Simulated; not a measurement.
**BeBr2 (element-swapped structure): how the settings move a single-point run**

Program: an electronic-structure code. Level of theory: reference: DFT r2SCAN, plane waves, PAW, scalar-relativistic, no spin polarisation. These are calculated values, not measurements.

### Step 1. Starting point

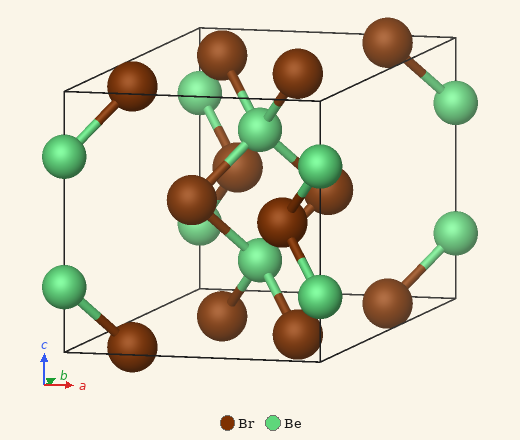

The starting structure, seen slightly off an axis (bromine brown, beryllium green). Atoms on the faces are drawn again on the opposite ones. The cell drawn here is the conventional one, which holds 2 of the cells typed in the input.

Structure file:

```cif
data_structure
_symmetry_space_group_name_H-M 'Ibam'
_symmetry_Int_Tables_number 72
_cell_length_a 5.6329
_cell_length_b 10.4525
_cell_length_c 5.5711
_cell_angle_alpha 90.000
_cell_angle_beta 90.000
_cell_angle_gamma 90.000
_cell_volume 328.01
loop_
_atom_site_label
_atom_site_type_symbol
_atom_site_symmetry_multiplicity
_atom_site_Wyckoff_symbol
_atom_site_fract_x
_atom_site_fract_y
_atom_site_fract_z
_atom_site_occupancy
Br1 Br 8 j 0.20700 0.11171 0.50000 1
Be1 Be 4 a 0.00000 0.00000 0.75000 1
```

### Step 2. Baseline

input.yaml

```yaml
crystal:
  lattice:
    - [0.0, 0.0, 5.571055]
    - [5.632873, 0.0, 0.0]
    - [2.816436, 5.226262, -2.785528]
  atoms:
    - { symbol: Br, position: [0.11171, 0.09529, 0.22342] }
    - { symbol: Br, position: [0.88829, 0.90471, 0.77658] }
    - { symbol: Br, position: [0.38829, 0.31871, 0.77658] }
    - { symbol: Br, position: [0.61171, 0.68129, 0.22342] }
    - { symbol: Be, position: [0.25, 0.0, 0.0] }
    - { symbol: Be, position: [0.75, 0.0, 0.0] }
  symmetry: { tolerance: 0.0003 }
kpoints:
  mp_grid: { grid: [4, 4, 4], shift: [0, 0, 0] }
magnetization:
  spin_polarized: false
scf:
  occupations: { method: fermi_dirac }
hamiltonian:
  pseudopotentials: { kind: paw }
  xc: r2scan
basis:
  ecutwfc: 500
output:
  forces: true
  stress: true
  eigenvalues: true
```

The run is started by

```console
$ dft run input.yaml --threads 1 --pin off --max-ram 2560MiB --backend cpu --events-out ev --progress --plain --runs-dir out
```

What time and memory should one allow on 1 thread of Arm Neoverse V2, shared host?

About 9.6 s, with a peak of 0.81 GiB.
